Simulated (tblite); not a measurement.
# C9H15N: the cost of one run

The runs use tblite 0.8.0 and PySCF 2.14.0, with density-fitted response routines of our own; the level of theory stands in each step. All values are computed, except where a source is named. Atoms are numbered from 0 throughout.

## 1. The molecule as given

25 atoms, charge 0, multiplicity 1; geometry from: force field or distance geometry start.

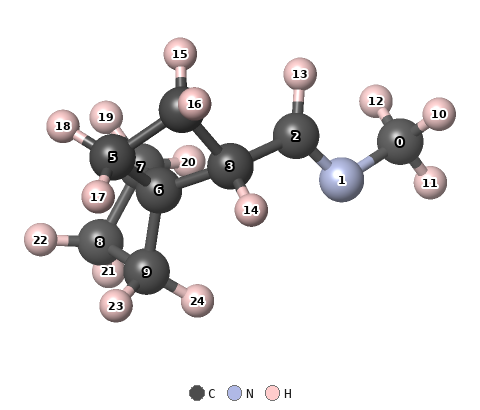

As it starts; carbon dark grey, nitrogen light blue, hydrogen pink, atoms numbered.

## 2. Optimising the geometry with GFN2-xTB

The job: settings as JSON, then the geometry in Å.

```
{"job": {"kind": "relax", "xc": "GFN2-xTB", "basis": "xTB"}, "charge": 0, "multiplicity": 1}
C      3.452200    -1.302600    -0.014200
N      2.262300    -0.687100     0.592100
C      1.704900     0.179200    -0.147200
C      0.433500     0.936100     0.330300
C     -0.108800     2.083800    -0.552100
C     -1.548800     1.626800    -0.213400
C     -0.929400     0.298300     0.163700
C     -1.135500    -0.862300    -0.777100
C     -2.220700    -1.361600     0.214400
C     -1.554700    -0.485200     1.305900
H      4.271300    -0.589500    -0.055100
H      3.758400    -2.157300     0.593500
H      3.225600    -1.669700    -1.011800
H      2.081800     0.445800    -1.155600
H      0.583400     1.294800     1.371500
H      0.134300     1.984600    -1.611100
H      0.153700     3.099500    -0.229800
H     -1.982600     2.175100     0.628300
H     -2.251700     1.636700    -1.038400
H     -1.496600    -0.628700    -1.780000
H     -0.302300    -1.555400    -0.860500
H     -2.237500    -2.430900     0.410600
H     -3.233400    -1.023800    -0.033100
H     -2.242100     0.049100     1.959300
H     -0.828200    -1.031400     1.918800
```

Launch:

```
OMP_NUM_THREADS=1 python probes_run.py task.json out
```

The driver reads the jobs from task.json and runs them one after another.

Q: Estimate the wall time of this first job on 1 thread of Arm Neoverse V1, shared host.

About 1.2 s.
